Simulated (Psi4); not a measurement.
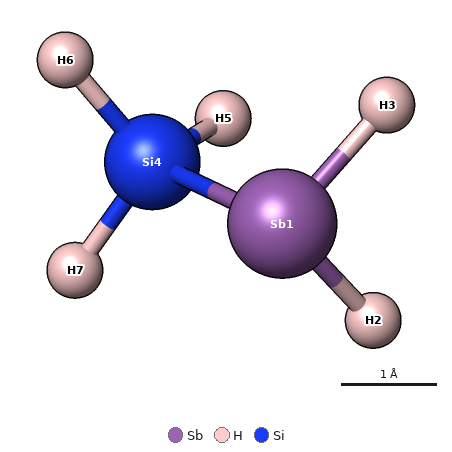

Figure 1. The structure as given in the input (ball-and-stick view, seen at a tilt; atoms are numbered from 1 in the order of the input). Sticks mark near contacts. Bond lengths as drawn: H–Sb 1.69 Å, H–Si 1.46 Å and Sb–Si 2.53 Å.

**Property calculation, with input and output: SiSbH5**

SiSbH5 (SbH2(SiH3)), SMILES [H][Sb]([H])[SiH3], computed with FT97/3-21G, RKS (Psi4 1.11).

The geometry comes from this level: GFN2-xTB.

## Input (run.py)
```python
import psi4

psi4.set_memory(1600000000)
psi4.set_num_threads(1)
psi4.set_output_file('h5sbsi.out', False)

mol = psi4.geometry("""
Sb
H 1 1.692239
H 1 1.691925 2 88.43104
Si 1 2.533916 3 90.89676 2 -90.39326
H 4 1.460904 1 116.50477 3 36.74292
H 4 1.462695 5 107.28877 3 102.63389
H 4 1.462235 5 107.44193 6 115.13631
units angstrom
symmetry c1
""")

options = {'reference': 'rks', 'scf_type': 'pk'}
psi4.set_options(options)

E, wfn = psi4.energy('ft97/3-21G', molecule=mol, return_wfn=True)
psi4.oeprop(wfn, 'MBIS_CHARGES', 'LOWDIN_CHARGES', 'QUADRUPOLE', 'DIPOLE', title='FT97')
print(f'total energy {E:.8f} hartree = {E * 27.211386:.5f} eV')
for k, v in sorted(psi4.core.scalar_variables().items()):
    print(f'{k:45s} {v:18.10f}')
```

Command:
```bash
python run.py
```

## The program's output
```
Psi4 1.11 release

   => Loading Basis Set <=

    Name: 3-21G
    Role: ORBITAL
    Keyword: BASIS

         ---------------------------------------------------------
                                   SCF
                              RKS Reference
                        1 Threads,   1525 MiB Core
         ---------------------------------------------------------

  ==> Geometry <==

    Molecular point group: c1
    Full point group: C1

    Geometry (in Angstrom), charge = 0, multiplicity = 1:

       Center              X                  Y                   Z               Mass
    ------------   -----------------  -----------------  -----------------  -----------------
         SB          -0.520745011566    -0.002356740265    -0.006932144233   120.903812000000
         H           -0.520745011566    -0.002356740265     1.685306855767     1.007825032230
         H           -0.520745011566     1.688933948429     0.039392924138     1.007825032230
         SI           2.012800953140    -0.041523490692    -0.025401184192    27.976926534650
         H            2.686430496702     0.974090821837     0.780198780707     1.007825032230
         H            2.471716047945     0.122722548226    -1.404493943032     1.007825032230
         H            2.479798588090    -1.347984149252     0.436340033171     1.007825032230

  Running in c1 symmetry.

  Rotational constants: A =      1.49163  B =      0.09800  C =      0.09795 [cm^-1]
  Rotational constants: A =  44717.99291  B =   2937.96744  C =   2936.39257 [MHz]
  Nuclear repulsion =  226.933740394521777

  Charge       = 0
  Multiplicity = 1
  Electrons    = 70
  Nalpha       = 35
  Nbeta        = 35

  ==> Algorithm <==

  SCF Algorithm Type is PK.
  DIIS enabled.
  MOM disabled.
  Fractional occupation disabled.
  Guess Type is SAD.
  Energy threshold   = 1.00e-06
  Density threshold  = 1.00e-06
  Integral threshold = 1.00e-12

  ==> Primary Basis <==

  Basis Set: 3-21G
    Blend: 3-21G
    Number of shells: 30
    Number of basis functions: 56
    Number of Cartesian functions: 56
    Spherical Harmonics?: false
    Max angular momentum: 2

  ==> DFT Potential <==

   => LibXC <=

    Version 7.1.2

   => Composite Functional: FT97 <=

   FT97 GGA Exchange-Correlation Functional

    Deriv               =              1
    GGA                 =           TRUE
    Meta                =          FALSE

    Exchange Hybrid     =          FALSE
    MP2 Hybrid          =          FALSE

   => Exchange Functionals <=

    1.0000   XC_GGA_X_FT97_B

   => Correlation Functionals <=

    1.0000    XC_GGA_C_FT97

   => LibXC Density Thresholds  <==

    XC_GGA_C_FT97:  1.00E-14
    XC_GGA_X_FT97_B:  1.00E-15

   => Molecular Quadrature <=

    Radial Scheme          =       TREUTLER
    Pruning Scheme         =           NONE
    Nuclear Scheme         =       TREUTLER

    Blocking Scheme        =         OCTREE
    BS radius alpha        =              1
    Pruning alpha          =              1
    Radial Points          =             75
    Spherical Points       =            302
    Total Points           =         150745
    Total Blocks           =           1178
    Max Points             =            255
    Max Functions          =             53
    Weights Tolerance      =       1.00E-15

  ==> Integral Setup <==

  Using in-core PK algorithm.
   Calculation information:
      Number of atoms:                   7
      Number of AO shells:              30
      Number of primitives:             63
      Number of atomic orbitals:        56
      Number of basis functions:        56

      Integral cutoff                 1.00e-12
      Number of threads:                 1

  Performing in-core PK
  Using 2548812 doubles for integral storage.
  We computed 88838 shell quartets total.
  Whereas there are 108345 unique shell quartets.

  ==> DiskJK: Disk-Based J/K Matrices <==

    J tasked:                  Yes
    K tasked:                   No
    wK tasked:                  No
    Memory [MiB]:              986
    Schwarz Cutoff:          1E-12

  Cached 100.0% of DFT collocation blocks in 0.154 [GiB].

  Minimum eigenvalue in the overlap matrix is 1.2589559116E-03.
  Reciprocal condition number of the overlap matrix is 2.8841252546E-04.
    Using symmetric orthogonalization.

  ==> Pre-Iterations <==

  SCF Guess: Superposition of Atomic Densities via on-the-fly atomic UHF (no occupation information).

   -------------------------
    Irrep   Nso     Nmo
   -------------------------
     A         56      56
   -------------------------
    Total      56      56
   -------------------------

  ==> Iterations <==

                        Total Energy        Delta E     RMS |[F,P]|

   @RKS iter SAD: -6576.40837905422904   -6.57641e+03   0.00000e+00
   @RKS iter   1: -6579.58643525515072   -3.17806e+00   1.22747e-02 ADIIS/DIIS
   @RKS iter   2: -6579.64717835444026   -6.07431e-02   8.05870e-03 ADIIS/DIIS
   @RKS iter   3: -6579.80448953103041   -1.57311e-01   2.88005e-03 ADIIS/DIIS
   @RKS iter   4: -6579.83187705985256   -2.73875e-02   5.18909e-04 ADIIS/DIIS
   @RKS iter   5: -6579.83257955943918   -7.02500e-04   2.12642e-04 ADIIS/DIIS
   @RKS iter   6: -6579.83270348009955   -1.23921e-04   3.26198e-05 DIIS
   @RKS iter   7: -6579.83270747613915   -3.99604e-06   6.72433e-06 DIIS
   @RKS iter   8: -6579.83270767003796   -1.93899e-07   4.80988e-07 DIIS
  Energy and wave function converged.

  ==> Post-Iterations <==

   Electrons on quadrature grid:
      Ntotal   =   70.0000244370 ; deviation = 2.444e-05

    Orbital Energies [Eh]
    ---------------------

    Doubly Occupied:

       1A   -1066.074651     2A   -158.557448     3A   -147.990813
       4A   -147.990769     5A   -147.990197     6A    -64.979073
       7A    -31.042678     8A    -26.589167     9A    -26.589002
      10A    -26.587211    11A    -19.057667    12A    -19.057593
      13A    -19.056631    14A    -19.056304    15A    -19.055729
      16A     -5.060562    17A     -5.025334    18A     -3.569411
      19A     -3.568984    20A     -3.563946    21A     -3.419666
      22A     -3.418465    23A     -3.418366    24A     -1.290843
      25A     -1.290371    26A     -1.287057    27A     -1.285908
      28A     -1.283608    29A     -0.538954    30A     -0.469772
      31A     -0.331110    32A     -0.323240    33A     -0.301301
      34A     -0.276318    35A     -0.223940

    Virtual:

      36A     -0.030520    37A     -0.026030    38A      0.040146
      39A      0.047494    40A      0.062763    41A      0.116256
      42A      0.240951    43A      0.261825    44A      0.271099
      45A      0.293995    46A      0.304501    47A      0.304818
      48A      0.355419    49A      0.483697    50A      0.958880
      51A      0.998503    52A      1.045188    53A      1.051965
      54A      1.067892    55A      3.283062    56A    214.463204

    Final Occupation by Irrep:
              A
    DOCC [    35 ]
    NA   [    35 ]
    NB   [    35 ]

  @RKS Final Energy: -6579.83270767003796

   => Energetics <=

    Nuclear Repulsion Energy =            226.9337403945217773
    One-Electron Energy =               -9521.9224203432841023
    Two-Electron Energy =                2904.1699914188411640
    DFT Exchange-Correlation Energy =    -189.0140191401160621
    Empirical Dispersion Energy =           0.0000000000000000
    VV10 Nonlocal Energy =                  0.0000000000000000
    Total Energy =                      -6579.8327076700379621

Computation Completed

Properties will be evaluated at   0.000000,   0.000000,   0.000000 [a0]

Properties computed using the SCF density matrix

 Multipole Moments:

 ------------------------------------------------------------------------------------
     Multipole            Electronic (a.u.)      Nuclear  (a.u.)        Total (a.u.)
 ------------------------------------------------------------------------------------

 L = 1.  Multiply by 2.5417464519 to convert [e a0] to [Debye]
 Dipole X            :        -15.5874617           15.5291511           -0.0583106
 Dipole Y            :         -1.2873409            1.3868394            0.0994985
 Dipole Z            :         -1.4671368            1.5639160            0.0967792
 Magnitude           :                                                    0.1505533

 ------------------------------------------------------------------------------------

	total time  =          3 seconds =       0.05 minutes

Properties will be evaluated at   0.000000,   0.000000,   0.000000 [a0]

Properties computed using the FT97 density matrix

 Multipole Moments:

 ------------------------------------------------------------------------------------
     Multipole            Electronic (a.u.)      Nuclear  (a.u.)        Total (a.u.)
 ------------------------------------------------------------------------------------

 L = 1.  Multiply by 2.5417464519 to convert [e a0] to [Debye]
 Dipole X            :        -15.5874617           15.5291511           -0.0583106
 Dipole Y            :         -1.2873409            1.3868394            0.0994985
 Dipole Z            :         -1.4671368            1.5639160            0.0967792
 Magnitude           :                                                    0.1505533

 L = 2.  Multiply by 1.3450342976 to convert [e a0^2] to [Debye ang]
 Quadrupole XX       :       -357.9711798          323.4210998          -34.5500800
 Quadrupole XY       :          8.0901188           -8.6003821           -0.5102633
 Quadrupole XZ       :          5.6599811           -6.1541423           -0.4941612
 Quadrupole YY       :        -53.7668733           20.2047296          -33.5621438
 Quadrupole YZ       :         -0.8913574            0.2771211           -0.6142363
 Quadrupole ZZ       :        -53.6972507           20.0872428          -33.6100079
 Traceless XX        :       -202.8260785          202.1834091           -0.6426694
 Traceless YY        :        101.3782279         -101.0329611            0.3452668
 Traceless ZZ        :        101.4478506         -101.1504479            0.2974026

 ------------------------------------------------------------------------------------
  Lowdin Charges: (a.u.)
   Center  Symbol    Alpha    Beta     Spin     Total
       1    SB    25.39504 25.39504  0.00000  0.20991
       2     H     0.53558  0.53558  0.00000 -0.07116
       3     H     0.53505  0.53505  0.00000 -0.07010
       4    SI     6.95402  6.95402  0.00000  0.09195
       5     H     0.52674  0.52674  0.00000 -0.05349
       6     H     0.52729  0.52729  0.00000 -0.05458
       7     H     0.52627  0.52627  0.00000 -0.05253

  Total alpha = 35.00000, Total beta = 35.00000, Total charge = -0.00000
  ==> Computing MBIS Charges <==

  Electron Count from Grid (Expected Number): 70.00002 (70.00000)
  Difference:  0.00002

  MBIS Charges: (a.u.)
   Center  Symbol  Z      Pop.       Charge
      1      SB   51   50.833042    0.166958
      2       H    1    1.082713   -0.082713
      3       H    1    1.081571   -0.081571
      4      SI   14   13.601468    0.398532
      5       H    1    1.132303   -0.132303
      6       H    1    1.135698   -0.135698
      7       H    1    1.133230   -0.133230

  MBIS Dipoles: [e a0]
   Center  Symbol  Z        X           Y           Z
      1      SB   51    0.089308    0.322132    0.325278
      2       H    1   -0.000807    0.000244    0.030131
      3       H    1   -0.001158    0.030147    0.001276
      4      SI   14    0.176145   -0.017601   -0.017335
      5       H    1    0.044293    0.052881    0.041951
      6       H    1    0.024436    0.009263   -0.074365
      7       H    1    0.026008   -0.069978    0.025355

  MBIS Quadrupoles: [e a0^2]
   Center  Symbol  Z      XX        XY        XZ        YY        YZ        ZZ
      1      SB   51   -19.9234   -0.4584   -0.4750   -19.3112   -0.5394   -19.3339
      2       H    1   -0.8383   -0.0089    0.0009   -0.8272   -0.0032   -0.8136
      3       H    1   -0.8362    0.0011   -0.0088   -0.8116   -0.0027   -0.8256
      4      SI   14   -8.9526    0.0324    0.0336   -8.6884   -0.0508   -8.6864
      5       H    1   -0.8565    0.0026    0.0025   -0.8386    0.0069   -0.8419
      6       H    1   -0.8544    0.0008    0.0024   -0.8504   -0.0021   -0.8353
      7       H    1   -0.8510    0.0026    0.0011   -0.8341   -0.0052   -0.8464

  MBIS Octupoles: [e a0^3]
   Center  Symbol  Z      XXX       XXY       XXZ       XYY       XYZ       XZZ       YYY       YYZ       YZZ       ZZZ
      1      SB   51   -1.7918    1.0475    1.0376    0.3194    0.1266    0.3251    0.4723    0.9257    0.9980    0.5185
      2       H    1   -0.0402    0.0022    0.0484   -0.0020    0.0049   -0.0021   -0.0251    0.0412    0.0006    0.0519
      3       H    1   -0.0413    0.0478    0.0028   -0.0026    0.0049   -0.0017    0.0515   -0.0002    0.0416   -0.0215
      4      SI   14    2.3040   -0.0718   -0.0532    0.2892    0.0826    0.3178   -0.0094   -0.3563   -0.1623    0.1504
      5       H    1    0.1377    0.0334    0.0265    0.0208   -0.0152    0.0272    0.1256    0.0137    0.0312    0.1108
      6       H    1    0.0801    0.0097   -0.0659    0.0160    0.0032   -0.0031    0.0316   -0.0736   -0.0013   -0.1358
      7       H    1    0.0819   -0.0622    0.0223    0.0000    0.0074    0.0163   -0.1358   -0.0010   -0.0603    0.0758

  MBIS Radial Moments:
   Center  Symbol  Z      [a0^2]      [a0^3]      [a0^4]
      1      SB   51   58.568489   150.362345   508.351890
      2       H    1    2.479115    5.280812   13.334313
      3       H    1    2.473455    5.265251   13.285805
      4      SI   14   26.327439   77.760536   282.439088
      5       H    1    2.537075    5.342557   13.336723
      6       H    1    2.540063    5.339640   13.302352
      7       H    1    2.531407    5.317936   13.239734

  MBIS Valence Widths: [a0]
   Center  Symbol  Z     Width
      1      SB   51    0.674987
      2       H    1    0.441361
      3       H    1    0.441098
      4      SI   14    0.682659
      5       H    1    0.436858
      6       H    1    0.436596
      7       H    1    0.436336

  MBIS Valence Charges: (a.u.)
   Center  Symbol  Z     Charge
      1      SB   51   -7.342994
      2       H    1   -1.082713
      3       H    1   -1.081571
      4      SI   14   -4.442976
      5       H    1   -1.132303
      6       H    1   -1.135698
      7       H    1   -1.133230
```

## Standard output
```
total energy -6579.83270767 hartree = -179046.36762 eV
CURRENT ENERGY                                  -6579.8327076700
CURRENT REFERENCE ENERGY                        -6579.8327076700
DD SOLVATION ENERGY                                 0.0000000000
DFT FUNCTIONAL TOTAL ENERGY                     -6579.8327076700
DFT TOTAL ENERGY                                -6579.8327076700
DFT VV10 ENERGY                                     0.0000000000
DFT XC ENERGY                                    -189.0140191401
GRID ELECTRONS ALPHA                               35.0000122185
GRID ELECTRONS BETA                                35.0000122185
GRID ELECTRONS TOTAL                               70.0000244370
NUCLEAR REPULSION ENERGY                          226.9337403945
ONE-ELECTRON ENERGY                             -9521.9224203433
PCM POLARIZATION ENERGY                             0.0000000000
PE ENERGY                                           0.0000000000
SCF ITERATION ENERGY                            -6579.8327076700
SCF ITERATIONS                                      8.0000000000
SCF TOTAL ENERGY                                -6579.8327076700
TWO-ELECTRON ENERGY                              2904.1699914188
XC GRID RADIAL POINTS                              75.0000000000
XC GRID SPHERICAL POINTS                          302.0000000000
XC GRID TOTAL POINTS                           150745.0000000000
```

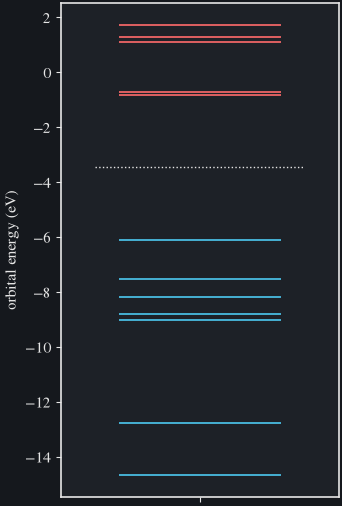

Figure 2. Orbital energies near the frontier; the dotted line parts filled from empty levels, and levels within 0.02 eV of each other stand side by side. Highest filled −6.09 eV, lowest empty −0.83 eV, 5.26 eV apart.

## Results in brief

```json
{"quantity": "outcome", "value": "converged"}
{"quantity": "total energy", "value": "−6579.832708 hartree"}
{"quantity": "basis functions", "value": "56"}
{"quantity": "HOMO", "value": "−6.09 eV"}
{"quantity": "LUMO", "value": "−0.83 eV"}
{"quantity": "dipole moment", "value": "0.38 D"}
{"quantity": "hardware", "value": "1 thread of Intel Xeon (Sapphire Rapids), 16 GiB of memory available, shared host"}
{"quantity": "wall time", "value": "28 s"}
{"quantity": "peak memory", "value": "0.38 GiB"}
```
